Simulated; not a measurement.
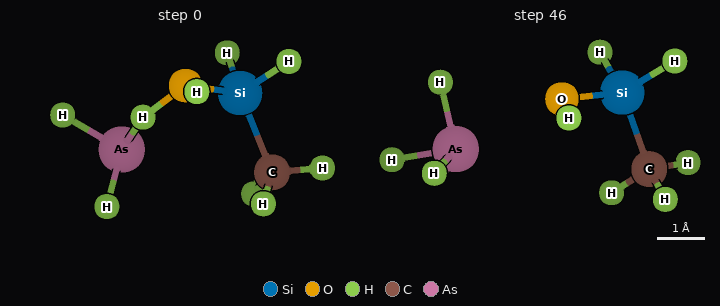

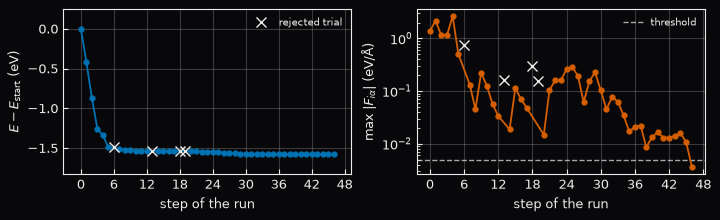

First and last geometry of a relaxation of CH₉AsOSi (started from a transition state, displaced along its imaginary mode), with the history of the run. Style: ball-and-stick. Shown at a tilt.

Computed with RKS PBE0-D4/def2-TZVP. (force threshold 0.005 eV/Å; at most 200 steps)

Did the run converge, and what did it change?

It converged. The energy falls by 1.577 eV in 42 accepted moves (46 points after the start). The largest force component goes from 1.4 to 0.0037 eV/Å. The line search rejected the trial steps at points 6, 13, 18, 19 of the run, counted from 0. The largest move after the best rigid fit is that of an H atom, 1.83 Å. By element the largest moves are H 1.83 Å, As 0.59 Å, Si 0.56 Å, O 0.46 Å, C 0.38 Å. Some distances before and after: H–O 1.325 → 3.158 Å, As–Si 2.989 → 3.931 Å, As–H 1.767 → 1.518 Å, O–Si 1.716 → 1.656 Å. Bond angles that change, for instance: O–Si–H 93.8° → 109.9°, H–As–H 79.7° → 92.6°, H–As–H 83.5° → 92.6°. Among other motions, groups turn about C–Si by about 30°. Cost: 95 s on 8 threads of Arm Neoverse V2 (shared host).
